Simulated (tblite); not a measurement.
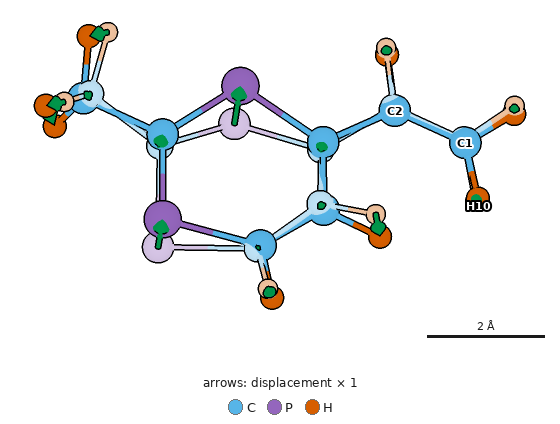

This is a relaxation of C7H8P2. The starting structure is drawn faded, the final one solid; green arrows show the displacements, at their true length. The two geometries are superimposed by the best rigid fit.

The picture is a ball-and-stick view, seen from a free direction.

Theory: GFN2-xTB geometry optimisation, gas phase (tblite). 

Which element moves most?

Phosphorus: up to 1.03 Å, against 0.59 Å for hydrogen.

What happened in the run?

After 54 geometry steps the energy has fallen by 35.0 kcal/mol. A P atom moves most after the best rigid fit: 1.03 Å. By element the largest moves are P 1.03 Å, H 0.59 Å, C 0.34 Å. Near-neighbour distances that change, for instance: C–P 1.848 → 1.742 Å, C–P 1.824 → 1.735 Å, C–C 1.416 → 1.375 Å, C–C 1.486 → 1.457 Å. Bond angles that change, for instance: P–C–P 116.2° → 129.4°, C–P–C 97.7° → 105.1°, C–P–C 97.1° → 103.3°. Among other motions, torsion angles change about C–C by about 30°. Cost: 0.48 s on 1 thread of Arm Neoverse V1 (shared host).
